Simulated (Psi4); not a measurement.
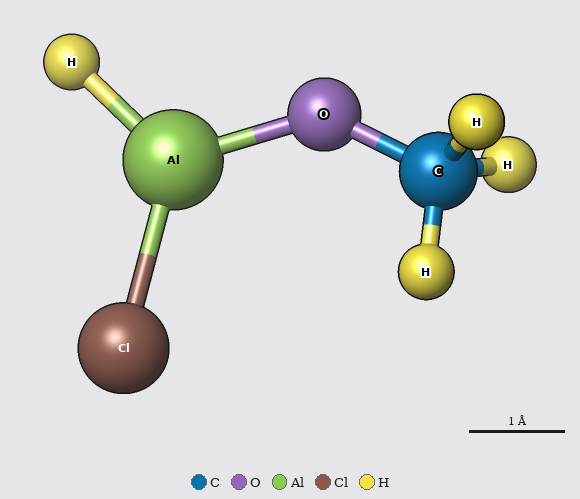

**Figure 1.** The structure as given in the input (ball-and-stick view, seen at a tilt). Sticks mark near contacts. Bond lengths as drawn: Al–Cl 2.10 Å, Al–H 1.56 Å, Al–O 1.67 Å, C–H 1.09 to 1.10 Å and C–O 1.40 Å.

Run report: CH$_{4}$AlClO, single-point calculation

- system: CH$_{4}$AlClO, SMILES C[O][AlH][Cl]
- method: B3LYP/cc-pCVDZ, RKS (Psi4 1.11)

The geometry comes from this level: PBE0-D4/def2-TZVP.

The program's output:
```
h
    h
    h

    -----------------------------------------------------------------------

    Memory:     1.5 GiB
    Threads:    1
                ecpint, einsums, f̶o̶r̶t̶e̶, gauxc, gcp, g̶d̶m̶a̶, geometric, g̶p̶u̶_̶d̶f̶c̶c̶,
                i̶n̶t̶e̶g̶r̶a̶t̶o̶r̶x̶x̶, i̶p̶i̶, libefp, m̶d̶i̶, m̶p̶2̶d̶, m̶r̶c̶c̶, ooo,
                o̶p̶e̶n̶f̶e̶r̶m̶i̶o̶n̶p̶s̶i̶4̶, pcmsolver, p̶s̶i̶4̶f̶o̶c̶k̶c̶i̶, p̶s̶i̶x̶a̶s̶,
                p̶y̶e̶i̶n̶s̶u̶m̶s̶, r̶e̶s̶p̶, s̶i̶m̶i̶n̶t̶, s̶n̶s̶m̶p̶2̶,
                v̶2̶r̶d̶m̶_̶c̶a̶s̶s̶c̶f̶

   => Loading Basis Set <=

    Name: CC-PCVDZ
    Role: ORBITAL
    Keyword: BASIS

         ---------------------------------------------------------
                                   SCF
                              RKS Reference
                        1 Threads,   1525 MiB Core
         ---------------------------------------------------------

  ==> Geometry <==

    Molecular point group: c1
    Full point group: C1

    Geometry (in Angstrom), charge = 0, multiplicity = 1:

       Center              X                  Y                   Z               Mass
    ------------   -----------------  -----------------  -----------------  -----------------
         C            0.645221115826     2.242235164081     0.308877892942    12.000000000000
         O            1.158321115826     1.043635164081    -0.200122107058    15.994914619570
         AL           0.616421115826    -0.528064835919    -0.380722107058    26.981538530000
         CL          -1.315978884174    -1.016164835919     0.270277892942    34.968852682000
         H            0.631421115826     3.004035164081    -0.476622107058     1.007825032230
         H           -0.373478884174     2.127835164081     0.695877892942     1.007825032230
         H            1.283221115826     2.604235164081     1.120877892942     1.007825032230
         H            1.551021115826    -1.601664835919    -1.027022107058     1.007825032230

  Running in c1 symmetry.

  Rotational constants: A =      0.30895  B =      0.08236  C =      0.06583 [cm^-1]
  Rotational constants: A =   9262.11632  B =   2469.22418  C =   1973.56601 [MHz]
  Nuclear repulsion =  196.040773346777712

  Charge       = 0
  Multiplicity = 1
  Electrons    = 48
  Nalpha       = 24
  Nbeta        = 24

  ==> Algorithm <==

  SCF Algorithm Type is PK.
  DIIS enabled.
  MOM disabled.
  Fractional occupation disabled.
  Guess Type is SAD.
  Energy threshold   = 1.00e-06
  Density threshold  = 1.00e-06
  Integral threshold = 1.00e-12

  ==> Primary Basis <==

  Basis Set: CC-PCVDZ
    Blend: CC-PCVDZ
    Number of shells: 50
    Number of basis functions: 110
    Number of Cartesian functions: 116
    Spherical Harmonics?: true
    Max angular momentum: 2

  ==> DFT Potential <==

   => LibXC <=

    Version 7.1.2

   => Composite Functional: B3LYP <=

    B3LYP Hyb-GGA Exchange-Correlation Functional

    Deriv               =              1
    GGA                 =           TRUE
    Meta                =          FALSE

    Exchange Hybrid     =           TRUE
    MP2 Hybrid          =          FALSE

   => Exchange Functionals <=

    0.0800   Slater exchange
    0.7200         Becke 88

   => Exact (HF) Exchange <=

    0.2000               HF

   => Correlation Functionals <=

    0.1900   Vosko, Wilk & Nusair (VWN5_RPA)
    0.8100   Lee, Yang & Parr

   => LibXC Density Thresholds  <==

    XC_HYB_GGA_XC_B3LYP:  1.00E-15

   => Molecular Quadrature <=

    Radial Scheme          =       TREUTLER
    Pruning Scheme         =           NONE
    Nuclear Scheme         =       TREUTLER

    Blocking Scheme        =         OCTREE
    BS radius alpha        =              1
    Pruning alpha          =              1
    Radial Points          =             99
    Spherical Points       =            590
    Total Points           =         443533
    Total Blocks           =           3198
    Max Points             =            256
    Max Functions          =            102
    Weights Tolerance      =       1.00E-15

  ==> Integral Setup <==

  Using in-core PK algorithm.
   Calculation information:
      Number of atoms:                   8
      Number of AO shells:              50
      Number of primitives:            174
      Number of atomic orbitals:       116
      Number of basis functions:       110

      Integral cutoff                 1.00e-12
      Number of threads:                 1

  Performing in-core PK
  Using 37277130 doubles for integral storage.
  We computed 667310 shell quartets total.
  Whereas there are 813450 unique shell quartets.

  ==> DiskJK: Disk-Based J/K Matrices <==

    J tasked:                  Yes
    K tasked:                  Yes
    wK tasked:                  No
    Memory [MiB]:             1117
    Schwarz Cutoff:          1E-12

  Cached 2.9% of DFT collocation blocks in 0.026 [GiB].

  Minimum eigenvalue in the overlap matrix is 1.5188785795E-02.
  Reciprocal condition number of the overlap matrix is 3.0231917149E-03.
    Using symmetric orthogonalization.

  ==> Pre-Iterations <==

  SCF Guess: Superposition of Atomic Densities via on-the-fly atomic UHF (no occupation information).

   -------------------------
    Irrep   Nso     Nmo
   -------------------------
     A        110     110
   -------------------------
    Total     110     110
   -------------------------

  ==> Iterations <==

                        Total Energy        Delta E     RMS |[F,P]|

   @RKS iter SAD:  -817.88220577709751   -8.17882e+02   0.00000e+00
   @RKS iter   1:  -818.25190515756719   -3.69699e-01   7.35335e-03 ADIIS/DIIS
   @RKS iter   2:  -817.42976790145531    8.22137e-01   1.41622e-02 ADIIS/DIIS
   @RKS iter   3:  -818.48836212988260   -1.05859e+00   2.36796e-03 ADIIS/DIIS
   @RKS iter   4:  -818.51234786533223   -2.39857e-02   7.18508e-04 ADIIS/DIIS
   @RKS iter   5:  -818.51470784802689   -2.35998e-03   2.02951e-04 ADIIS/DIIS
   @RKS iter   6:  -818.51492634567262   -2.18498e-04   3.80671e-05 DIIS
   @RKS iter   7:  -818.51493279971908   -6.45405e-06   8.05953e-06 DIIS
   @RKS iter   8:  -818.51493314843447   -3.48715e-07   1.81482e-06 DIIS
   @RKS iter   9:  -818.51493316366316   -1.52287e-08   5.49822e-07 DIIS
  Energy and wave function converged.

  ==> Post-Iterations <==

   Electrons on quadrature grid:
      Ntotal   =   47.9999991775 ; deviation = -8.225e-07

    Orbital Energies [Eh]
    ---------------------

    Doubly Occupied:

       1A   -101.499419     2A    -56.060855     3A    -19.132895
       4A    -10.232742     5A     -9.435163     6A     -7.192157
       7A     -7.188567     8A     -7.187815     9A     -4.164341
      10A     -2.719111    11A     -2.716590    12A     -2.713166
      13A     -1.005138    14A     -0.810330    15A     -0.682542
      16A     -0.493882    17A     -0.450295    18A     -0.448809
      19A     -0.408775    20A     -0.349510    21A     -0.334915
      22A     -0.321494    23A     -0.301625    24A     -0.297039

    Virtual:

      25A     -0.032478    26A     -0.005903    27A      0.046338
      28A      0.072139    29A      0.115224    30A      0.133500
      31A      0.146416    32A      0.167957    33A      0.192552
      34A      0.204946    35A      0.224305    36A      0.248122
      37A      0.270541    38A      0.317320    39A      0.337124
      40A      0.348271    41A      0.455958    42A      0.476441
      43A      0.516738    44A      0.555084    45A      0.586884
      46A      0.604661    47A      0.631656    48A      0.649727
      49A      0.659099    50A      0.681463    51A      0.724172
      52A      0.731623    53A      0.745515    54A      0.802744
      55A      0.833064    56A      0.869417    57A      0.906966
      58A      0.921390    59A      1.047630    60A      1.206032
      61A      1.215460    62A      1.231849    63A      1.408371
      64A      1.410159    65A      1.422038    66A      1.546774
      67A      1.603228    68A      1.604004    69A      1.641397
      70A      1.650084    71A      1.747685    72A      1.807880
      73A      1.895171    74A      2.022863    75A      2.056293
      76A      2.060772    77A      2.375371    78A      2.396451
      79A      2.423606    80A      2.702195    81A      2.722703
      82A      2.968164    83A      3.018546    84A      3.154883
      85A      4.757380    86A      4.943038    87A      5.052817
      88A      8.213096    89A      8.214173    90A      8.217259
      91A      8.232347    92A      8.235970    93A      8.298642
      94A     11.480755    95A     11.502671    96A     11.539127
      97A     15.109638    98A     15.110232    99A     15.115398
     100A     15.122060   101A     15.143625   102A     18.934248
     103A     18.979371   104A     22.278195   105A     22.460115
     106A     22.461142   107A     33.256941   108A     37.961278
     109A     38.019137   110A     38.360687

    Final Occupation by Irrep:
              A
    DOCC [    24 ]
    NA   [    24 ]
    NB   [    24 ]

  @RKS Final Energy:  -818.51493316366316

   => Energetics <=

    Nuclear Repulsion Energy =            196.0407733467777120
    One-Electron Energy =               -1520.8217670396772974
    Two-Electron Energy =                 556.7318764673420901
    DFT Exchange-Correlation Energy =     -50.4658159381057700
    Empirical Dispersion Energy =           0.0000000000000000
    VV10 Nonlocal Energy =                  0.0000000000000000
    Total Energy =                       -818.5149331636631587

Computation Completed

Properties will be evaluated at   0.000000,   0.000000,   0.000000 [a0]

Properties computed using the SCF density matrix

 Multipole Moments:

 ------------------------------------------------------------------------------------
     Multipole            Electronic (a.u.)      Nuclear  (a.u.)        Total (a.u.)
 ------------------------------------------------------------------------------------

 L = 1.  Multiply by 2.5417464519 to convert [e a0] to [Debye]
 Dipole X            :         -3.3570330            3.5374040            0.1803709
 Dipole Y            :         -6.7797198            7.1758341            0.3961143
 Dipole Z            :         -0.3703639            0.3982387            0.0278748
 Magnitude           :                                                    0.4361390

 ------------------------------------------------------------------------------------

	total time  =         23 seconds =       0.38 minutes
```

Standard output:
```
total energy -818.51493316 hartree = -22272.92579 eV
```

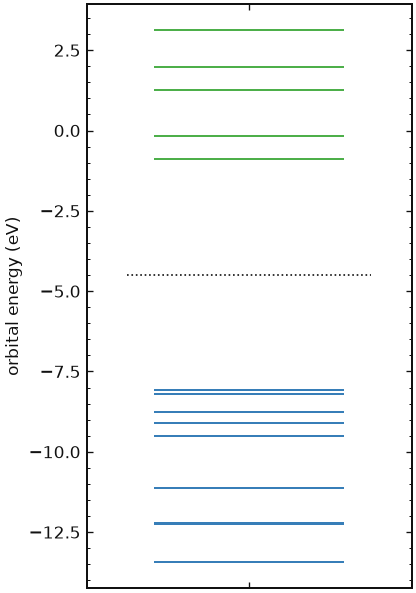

**Figure 2.** Orbital energies near the frontier; the dotted line parts filled from empty levels, and levels within 0.02 eV of each other stand side by side. Highest filled −8.08 eV, lowest empty −0.88 eV, 7.20 eV apart.

This output came from the following input.

Input (ch4alclo.py):
```python
import psi4

psi4.set_memory(1600000000)
psi4.set_num_threads(1)
psi4.set_output_file('run.log', False)

mol = psi4.geometry("""
C      0.132200     1.250600     0.263000
O      0.645300     0.052000    -0.246000
Al     0.103400    -1.519700    -0.426600
Cl    -1.829000    -2.007800     0.224400
H      0.118400     2.012400    -0.522500
H     -0.886500     1.136200     0.650000
H      0.770200     1.612600     1.075000
H      1.038000    -2.593300    -1.072900
symmetry c1
""")

options = {'basis': 'cc-pCVDZ', 'puream': True, 'scf_type': 'pk', 'dft_radial_points': 99, 'dft_spherical_points': 590}
psi4.set_options(options)

energy_value, wavefunction = psi4.energy('b3lyp', molecule=mol, return_wfn=True)
print(f'total energy {energy_value:.8f} hartree = {energy_value * 27.211386:.5f} eV')
```

Run as:
```bash
python ch4alclo.py
```

Key numbers:

- outcome: converged
- total energy: −818.514933 hartree
- basis functions: 110
- HOMO: −8.08 eV
- LUMO: −0.88 eV
- dipole moment: 1.11 D
- hardware: 1 thread of Intel Xeon @ 2.90GHz (Ice Lake), 16 GiB of memory available, shared host
- wall time: 24 s
- peak memory: 0.64 GiB
